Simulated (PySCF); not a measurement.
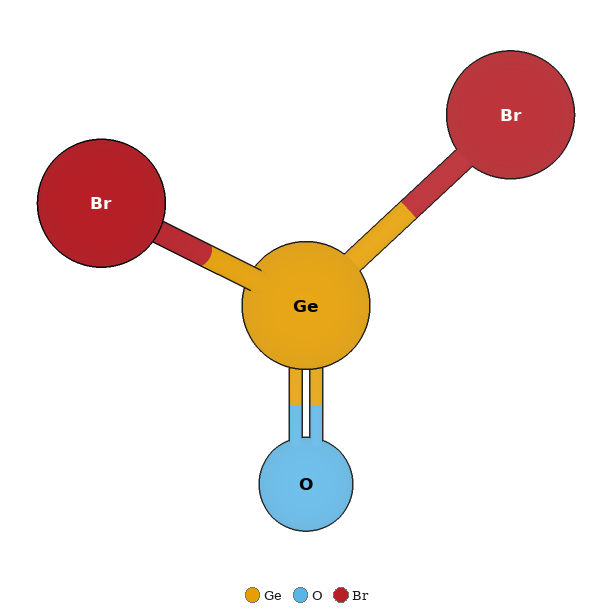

The picture shows a molecular structure as a ball-and-stick model. Multiple sticks mark multiple bonds (one Kekulé form).

The computed structure is the end point of a PBE/def2-SVP optimisation.

Question: Count the atoms of each element.

Answer: GeBr2O, 4 atoms: 1 germanium, 2 bromine and 1 oxygen.

Question: Which point group does it belong to?

Answer: C2v.

Question: How many atoms are distinct by symmetry?

Answer: 3: 1 Ge, 1 O, 2 Br.

Question: How many bonds of each kind are drawn?

Answer: 2 Br–Ge, 1 Ge–O.

Question: Give a SMILES string for it.

Answer: [O]=[Ge]([Br])[Br]

The parts below concern this one geometry. Atoms keep their numbers from picture to picture.

## Shape

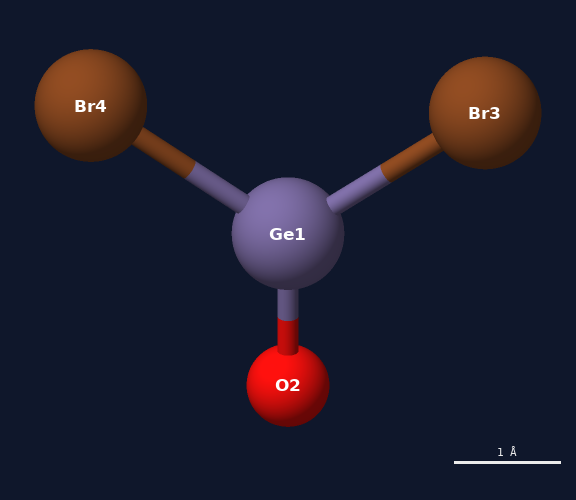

Numbered structure.

Question: What is the geometry at Ge1?

Answer: Ge1 has 3 neighbours (O2 at 1.65, Br3 at 2.30, Br4 at 2.30 Å); the arrangement is trigonal planar.

## Thermal motion

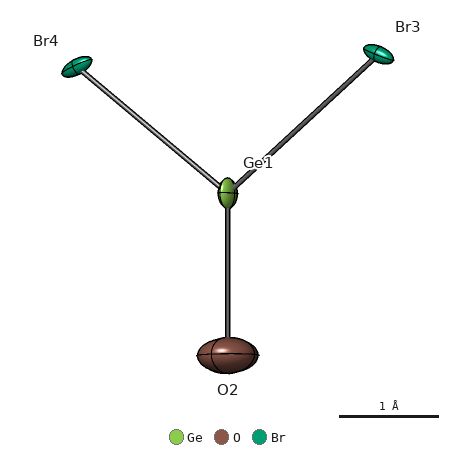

Displacement ellipsoids at the 50 % level, enlarged 2 times, from the internal vibrations of the free molecule (harmonic, no overall translation or rotation; no half-axis is drawn under 0.075 Å). Vibrations computed with RKS-based PBE, Ge def2-SVP, O def2-SVP, Br def2-SVP; non-relativistic; density fitting (PySCF 2.14.0). Temperature: 298 K.

Question: Which atom has the largest mean-square displacement?

Answer: O2, with U_eq = 0.0079 Å².

List U_eq and the three principal root-mean-square amplitudes for each kind of atom.

```json
{"atom": "Ge1", "U_eq (Å²)": "0.0018", "rms amplitudes (Å)": "0.027, 0.045, 0.051"}
{"atom": "O2", "U_eq (Å²)": "0.0079", "rms amplitudes (Å)": "0.059, 0.094, 0.106"}
{"atom": "Br3, Br4", "U_eq (Å²)": "0.0016", "rms amplitudes (Å)": "0.012, 0.026, 0.062"}
```

## Electronic properties

Method: RKS-based PBE, Ge def2-SVP, O def2-SVP, Br def2-SVP; non-relativistic; density fitting (PySCF 2.14.0).

Question: What is the HOMO energy (Kohn–Sham orbital)?

Answer: −6.97 eV.

Question: Estimate the dipole moment.

Answer: 2.53 D.

Question: Estimate the mean static polarisability.

Answer: 61.3 bohr³.

Question: Give the LUMO energy (Kohn–Sham orbital) at this level.

Answer: −3.99 eV.

## Charges

The questions are on Mulliken charges. Properties computed with RKS-based PBE, Ge def2-SVP, O def2-SVP, Br def2-SVP; non-relativistic; density fitting (PySCF 2.14.0).

List the Mulliken charges.

```
atom  value (e)
 Ge1       0.60
  O2      −0.36
 Br3      −0.12
 Br4      −0.12
```

Mulliken values depend strongly on the basis set and can even reverse the polarity of a bond.

Run time: the PySCF run behind this (4 atoms in its input) took 2.5 min (wall time) on 2 threads of Arm Neoverse V1. The host was shared with other jobs, which can slow a run.
